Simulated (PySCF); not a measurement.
**Run report: BSi3H9O3 (charge +1), geometry relaxation**

BSi3H9O3, charge +1, multiplicity 2, computed with PBE0-D3(BJ)/def2-SVP geometry optimisation, gas phase (PySCF 2.14.0).

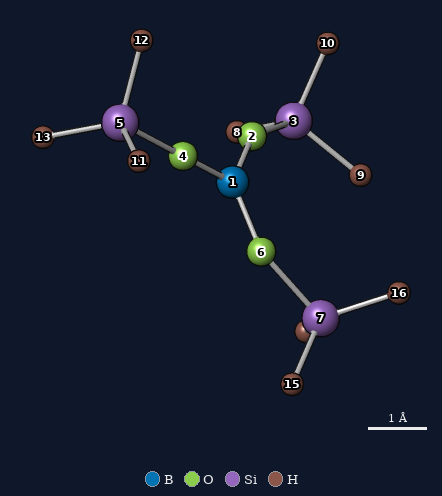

Fig. 1: The structure as given in the input (ball-and-stick view, seen at a tilt; atoms are numbered from 1 in the order of the input).

### Input
```
{"job": {"xc": "PBE0", "basis": "def2-SVP", "d3": "d3bj", "grid": 2, "kind": "geom", "shake": 0.01}, "charge": 1, "multiplicity": 2}
B     -0.308839    -0.111947    -0.027262
O      0.057087     1.140244     0.326593
Si     1.159073     2.284772     0.552946
O     -1.589058    -0.378042    -0.133695
Si    -3.196653    -0.694934    -0.272588
O      0.594053    -1.021375    -0.290692
Si     2.148887    -1.508219    -0.322383
H      1.226699     3.100370    -0.656793
H      2.481280     1.639958     0.858902
H      0.709634     2.908903     1.819026
H     -3.347911    -2.138838     0.030194
H     -3.837224     0.005084     0.876755
H     -3.616266    -0.265983    -1.612048
H      2.899891    -0.542184    -1.117379
H      1.999169    -2.783128    -1.069185
H      2.608725    -1.645996     1.059753
```

The first line tells a small driver script what to run in PySCF; the rest is the geometry in Å.

Machine: 1 CPU thread, shared host.

Launch command:
```bash
OMP_NUM_THREADS=1 python <driver script> task.json out
```

### The program's output
```
step   0  E = -1123.16969973  max force = 0.035345
step   1  E = -1123.18358180  max force = 0.008139
step   2  E = -1123.18431448  max force = 0.004479
step   3  E = -1123.18512470  max force = 0.004118
step   4  E = -1123.18540973  max force = 0.004327
step   5  E = -1123.18568332  max force = 0.003644
step   6  E = -1123.18584575  max force = 0.003327
step   7  E = -1123.18591583  max force = 0.001907
step   8  E = -1123.18595724  max force = 0.001181
step   9  E = -1123.18599285  max force = 0.001655
step  10  E = -1123.18602180  max force = 0.001866
step  11  E = -1123.18605038  max force = 0.002102
step  12  E = -1123.18609398  max force = 0.002642
step  13  E = -1123.18617398  max force = 0.004405
step  14  E = -1123.18621314  max force = 0.004461
step  15  E = -1123.18630772  max force = 0.001527
step  16  E = -1123.18634076  max force = 0.001015
step  17  E = -1123.18634905  max force = 0.000780
step  18  E = -1123.18635511  max force = 0.000372
optimisation converged
```

### Trajectory as extended XYZ (Å, eV, eV/Å), 7 of the 19 frames kept, from step=0 to step=18
```
16
Properties=species:S:1:pos:R:3:forces:R:3 step=0 energy=-30563.00426
B    -0.3088   -0.1119   -0.0273   -0.1749   1.2729   0.2109
O     0.0571    1.1402    0.3266   -1.0711  -1.8175  -0.3648
Si    1.1591    2.2848    0.5530    1.1676   1.7837   0.7254
O    -1.5891   -0.3780   -0.1337   -0.7571  -0.2061   0.0016
Si   -3.1966   -0.6949   -0.2726   -0.6942  -0.0696   0.1653
O     0.5940   -1.0214   -0.2907   -0.3114  -0.2961  -0.1443
Si    2.1489   -1.5082   -0.3224    0.9750  -1.1629  -0.1308
H     1.2267    3.1004   -0.6568    0.0901   0.3551  -0.2389
H     2.4813    1.6400    0.8589    0.1223  -0.2600  -0.0528
H     0.7096    2.9089    1.8190    0.1064   0.3953   0.1064
H    -3.3479   -2.1388    0.0302   -0.0555  -0.3365  -0.0927
H    -3.8372    0.0051    0.8768   -0.1384   0.1803   0.0218
H    -3.6163   -0.2660   -1.6120   -0.1765   0.0187  -0.1788
H     2.8999   -0.5422   -1.1174    0.3766   0.5014  -0.3446
H     1.9992   -2.7831   -1.0692    0.3235  -0.2750  -0.0425
H     2.6087   -1.6460    1.0597    0.2177  -0.0837   0.3587
16
Properties=species:S:1:pos:R:3:forces:R:3 step=3 energy=-30563.42400
B    -0.2708   -0.0823   -0.0349   -0.0852   0.1246   0.0811
O     0.1214    1.1603    0.3258    0.1068  -0.1474  -0.0915
Si    1.1358    2.5071    0.5452   -0.2047  -0.0224   0.0029
O    -1.5823   -0.3623   -0.1150   -0.0298   0.0585   0.0306
Si   -3.2342   -0.6976   -0.2413    0.0584  -0.0454  -0.0628
O     0.6306   -1.0408   -0.3042    0.2118   0.0548  -0.0023
Si    2.1742   -1.7534   -0.2836   -0.0902  -0.0527   0.0503
H     0.8743    3.4505   -0.5681    0.0164  -0.0029   0.0140
H     2.5074    1.9064    0.4542    0.0498  -0.0318  -0.0074
H     0.8516    3.0349    1.9003    0.0274   0.0147  -0.0103
H    -3.3233   -2.1727   -0.0069   -0.0286   0.0223   0.0083
H    -3.8954    0.0545    0.8598   -0.0051   0.0023   0.0194
H    -3.6643   -0.2986   -1.6007   -0.0220   0.0020   0.0113
H     3.0901   -0.6631   -0.7552   -0.0272  -0.0032   0.0128
H     2.1158   -2.8716   -1.2585    0.0152   0.0103  -0.0287
H     2.4582   -2.1832    1.1068    0.0071   0.0164  -0.0276
16
Properties=species:S:1:pos:R:3:forces:R:3 step=6 energy=-30563.44362
B    -0.2323   -0.0650   -0.0334   -0.1711  -0.0619  -0.0596
O     0.1694    1.1763    0.2932    0.0785   0.1445   0.0348
Si    1.0908    2.5902    0.4645   -0.0277  -0.0695  -0.0355
O    -1.5402   -0.3553   -0.0993    0.0344  -0.0126   0.0094
Si   -3.1928   -0.7042   -0.2154    0.0368   0.0296   0.0080
O     0.6877   -1.0109   -0.3054    0.0814  -0.0373   0.0410
Si    2.1521   -1.8639   -0.2328   -0.0519   0.0169  -0.0456
H     0.6223    3.5534   -0.5613   -0.0004  -0.0009  -0.0049
H     2.4828    2.1072    0.1619   -0.0078   0.0119   0.0193
H     0.9496    3.0497    1.8642    0.0000  -0.0074   0.0111
H    -3.2984   -2.1719    0.0330    0.0042  -0.0070   0.0079
H    -3.8396    0.0654    0.8843   -0.0037  -0.0096  -0.0020
H    -3.6452   -0.3103   -1.5690    0.0107   0.0035  -0.0038
H     3.1687   -0.7606   -0.1575    0.0190   0.0089   0.0032
H     2.2683   -2.6229   -1.5005    0.0017  -0.0006   0.0071
H     2.1457   -2.6891    0.9973   -0.0041  -0.0083   0.0096
16
Properties=species:S:1:pos:R:3:forces:R:3 step=9 energy=-30563.44762
B    -0.2317   -0.0476   -0.0394    0.0543   0.0039  -0.0059
O     0.1747    1.2009    0.2697   -0.0370  -0.0851  -0.0251
Si    1.0781    2.6149    0.4632    0.0342   0.0618   0.0088
O    -1.5302   -0.3544   -0.0869    0.0057   0.0077   0.0086
Si   -3.1766   -0.7205   -0.1919   -0.0385  -0.0189   0.0012
O     0.7056   -0.9841   -0.3038   -0.0357   0.0450   0.0299
Si    2.1399   -1.8791   -0.2683    0.0425  -0.0070  -0.0013
H     0.7346    3.5287   -0.6524   -0.0015  -0.0016   0.0058
H     2.4957    2.1246    0.3561   -0.0013  -0.0057   0.0003
H     0.7906    3.1376    1.8199   -0.0043   0.0028  -0.0023
H    -3.2682   -2.1861    0.0756    0.0005   0.0035  -0.0090
H    -3.8356    0.0495    0.8996    0.0038   0.0075  -0.0030
H    -3.6298   -0.3442   -1.5503   -0.0047  -0.0027   0.0005
H     3.1887   -0.8145   -0.0891   -0.0131  -0.0115  -0.0010
H     2.2691   -2.5514   -1.5819   -0.0038  -0.0019  -0.0034
H     2.0842   -2.7860    0.9036   -0.0011   0.0023  -0.0041
16
Properties=species:S:1:pos:R:3:forces:R:3 step=12 energy=-30563.45038
B    -0.1757   -0.0372   -0.0269    0.1150   0.0543   0.0035
O     0.2071    1.2264    0.2478    0.0525   0.0547   0.0042
Si    1.0053    2.7060    0.4817   -0.0468  -0.0816  -0.0001
O    -1.4701   -0.3607   -0.0592   -0.1359  -0.0607  -0.0171
Si   -3.1221   -0.7338   -0.1633    0.0773   0.0364  -0.0340
O     0.7788   -0.9594   -0.2664   -0.0339  -0.0211   0.0147
Si    2.1441   -1.9602   -0.3340   -0.0280   0.0353  -0.0031
H     0.7968    3.5284   -0.7315   -0.0038   0.0051  -0.0052
H     2.4373    2.2971    0.6557   -0.0007   0.0094   0.0002
H     0.4558    3.2853    1.7327    0.0017   0.0035   0.0014
H    -3.2092   -2.1928    0.1285   -0.0026  -0.0073   0.0222
H    -3.7788    0.0737    0.9007   -0.0060  -0.0120   0.0151
H    -3.5696   -0.3903   -1.5326    0.0035   0.0032   0.0018
H     3.2697   -1.0199   -0.0218    0.0104  -0.0018  -0.0067
H     2.2266   -2.4889   -1.7152    0.0044  -0.0076   0.0027
H     1.9927   -2.9853    0.7274   -0.0071  -0.0098   0.0004
16
Properties=species:S:1:pos:R:3:forces:R:3 step=15 energy=-30563.45619
B    -0.0524   -0.0139    0.0134    0.0461   0.0535   0.0060
O     0.2955    1.2649    0.2490    0.0246   0.0630   0.0177
Si    0.8707    2.8391    0.5169   -0.0116  -0.0785   0.0191
O    -1.3477   -0.3605   -0.0130   -0.0435  -0.0228  -0.0150
Si   -2.9957   -0.7393   -0.1336    0.0333   0.0236  -0.0032
O     0.9061   -0.9342   -0.1865    0.0175  -0.0598  -0.0109
Si    2.1212   -2.0902   -0.4352   -0.0262   0.0270   0.0164
H     0.8511    3.5498   -0.7825    0.0033  -0.0043   0.0215
H     2.2486    2.6395    1.0674   -0.0505   0.0178  -0.0244
H    -0.0310    3.4257    1.5493    0.0238  -0.0197  -0.0315
H    -3.0813   -2.1883    0.2091   -0.0003  -0.0026   0.0076
H    -3.6670    0.0964    0.9007   -0.0031  -0.0097   0.0041
H    -3.4263   -0.4380   -1.5179    0.0031  -0.0025  -0.0001
H     3.3703   -1.4177    0.0410   -0.0242  -0.0140  -0.0100
H     2.1524   -2.3955   -1.8850    0.0023   0.0050   0.0146
H     1.7742   -3.2497    0.4308    0.0054   0.0239  -0.0120
16
Properties=species:S:1:pos:R:3:forces:R:3 step=18 energy=-30563.45748
B    -0.0268   -0.0047    0.0100   -0.0087   0.0016   0.0145
O     0.3182    1.2721    0.2465    0.0138  -0.0083  -0.0058
Si    0.8479    2.8550    0.5260    0.0029   0.0192   0.0165
O    -1.3244   -0.3530   -0.0179    0.0036   0.0063  -0.0128
Si   -2.9693   -0.7373   -0.1327   -0.0048  -0.0052   0.0083
O     0.9230   -0.9339   -0.1871   -0.0088  -0.0062  -0.0102
Si    2.1102   -2.1118   -0.4476    0.0054  -0.0047   0.0011
H     0.8464    3.5673   -0.7717   -0.0019  -0.0029   0.0017
H     2.2121    2.7011    1.1158   -0.0129   0.0000  -0.0052
H    -0.0981    3.4200    1.5290    0.0064  -0.0047  -0.0071
H    -3.0473   -2.1855    0.2195    0.0014   0.0005  -0.0012
H    -3.6422    0.0935    0.9053    0.0012   0.0007  -0.0018
H    -3.4070   -0.4445   -1.5163    0.0013   0.0008  -0.0001
H     3.3722   -1.4773    0.0414    0.0010  -0.0003  -0.0003
H     2.1404   -2.4009   -1.9000   -0.0003   0.0005   0.0044
H     1.7338   -3.2720    0.4036    0.0003   0.0027  -0.0020
```

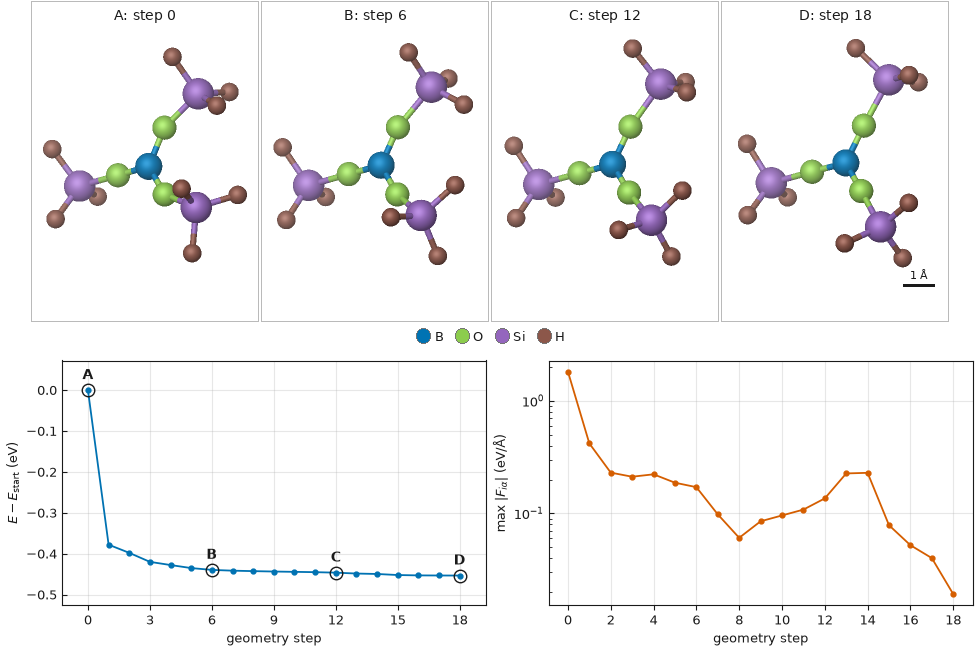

Fig. 2: Frames of the relaxation (ball-and-stick view, seen at a tilt) above the curves, on which the letters mark them (steps are counted from 0).

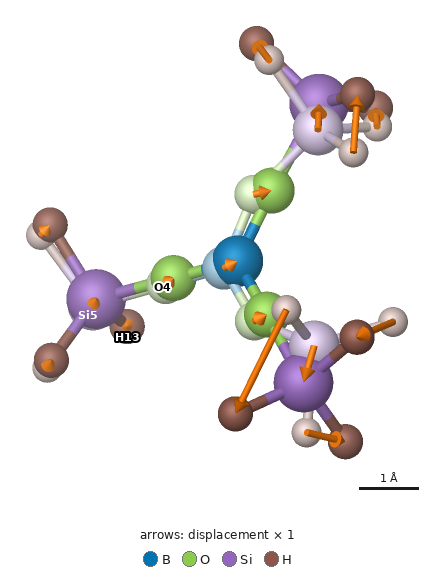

Fig. 3: Start (faint) and end (solid) with the displacements as orange arrows, at true length (ball-and-stick view, seen at a tilt). The two geometries are laid on each other by the best rigid fit. The energy falls by 0.453 eV in 18 geometry steps. Largest force component: 1.8 eV/Å at the start, 0.019 eV/Å at the end. The largest move after the best rigid fit is that of H16, 2.01 Å. Largest moves by element: H 2.01 Å, Si 0.66 Å, O 0.33 Å, B 0.30 Å. Among the contacts that change: O2–Si3 1.605 → 1.692 Å, O6–Si7 1.630 → 1.693 Å, O4–Si5 1.644 → 1.693 Å, Si7–H14 1.459 → 1.495 Å. Among the angles that change: B1–O6–Si7 150.5° → 179.4°, B1–O2–Si3 152.1° → 176.6°, O6–Si7–H15 99.8° → 107.5°. (Atoms are counted from 1 in the order of the input.)

### Results in brief

| quantity | value |
| --- | --- |
| outcome | converged |
| total energy | −1123.186355 hartree |
| ⟨S²⟩ | 0.756 |
| point group | C1 |
| wall time | 9.6 min |
| peak memory | 0.79 GiB |

Hardware: one thread of Arm Neoverse V1. The machine was shared with other jobs.
